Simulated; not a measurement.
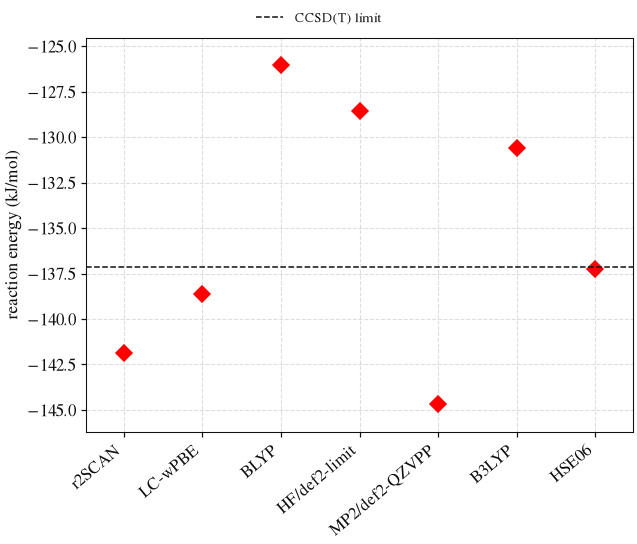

Electronic reaction energy of B₂Cl₄ (ClB(Cl)B(Cl)Cl) + CH₄Se (C[SeH]) → BHSeCl₂ (ClB(Cl)[SeH]) + CH₃BCl₂ (CB(Cl)Cl) (SMILES in brackets) at several levels (functionals in def2-TZVPP unless a basis is named), isolated molecules at PBE0-D4 triple-zeta geometries, minima by their frequencies, no zero-point or thermal terms. The line is frozen-core CCSD(T) at the basis limit (MP2 extrapolated from triple and quadruple zeta, plus CCSD(T) less MP2 in a smaller set). The distance of MP2/def2-QZVPP to the limit includes basis error. The limit lies 4.2 kJ/mol from CCSD(T)/def2-TZVPP, so the line itself is uncertain by a part of that.

**What range do the values span, the line included?**

From −144.7 kJ/mol (MP2/def2-QZVPP) to −126.0 kJ/mol (BLYP).

**What do zero-point energy and temperature add?**

Zero-point change 0.4 kJ/mol; at 298.15 K and 1 bar the CCSD(T) limit plus thermal terms gives an enthalpy of reaction of −138.3 and a free energy of −140.0 kJ/mol (harmonic PBE0-D4 modes, ideal gas).

Note: no scalar relativity up to krypton; outer-core shells are correlated without core-valence functions, which makes the correlated values less sure; one conformer of each flexible molecule.
